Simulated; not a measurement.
# Counting the atoms in a cell of ScI₃

ScI₃, cubic, space group Pm3̄m (No. 221), with a = 5.677 Å. This is the relaxed structure, by PBEsol.

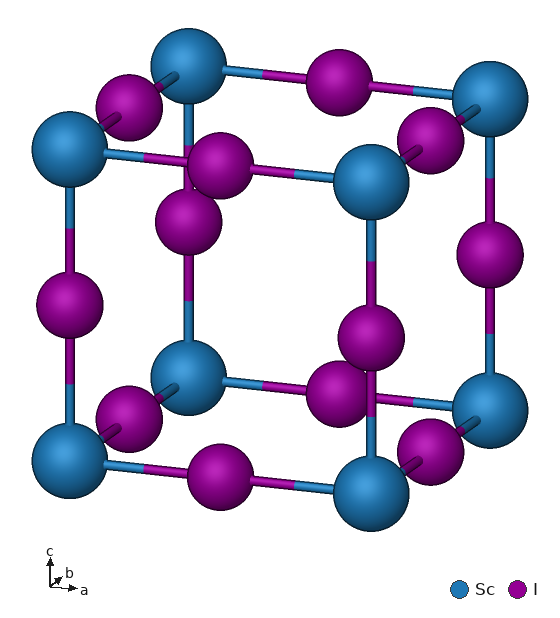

An atom on a face belongs half to this cell, one on an edge a quarter and one at a corner an eighth, since the neighbouring cells share it. That gives:

| element | place | drawn | share of each | atoms |
| --- | --- | --- | --- | --- |
| Sc | at a corner | 8 | 1/8 | 1 |
| I | on an edge | 12 | 1/4 | 3 |

So the cell holds 1 Sc and 3 I, which is one formula unit of ScI₃.

Its volume is 182.98 Å³ and the atoms in it weigh 425.67 u, so the density is 425.67 × 1.6605 / 182.98 = 3.86 g/cm³.

The structure was constructed for the calculation and doesn't come from an experiment.

Run time: 2.4 s on 4 threads of Intel Xeon 6975P-C (Granite Rapids), shared host (cell relaxation, PBEsol, ScI3, 4 atoms, k-mesh 4×4×4, cutoff 420 eV).
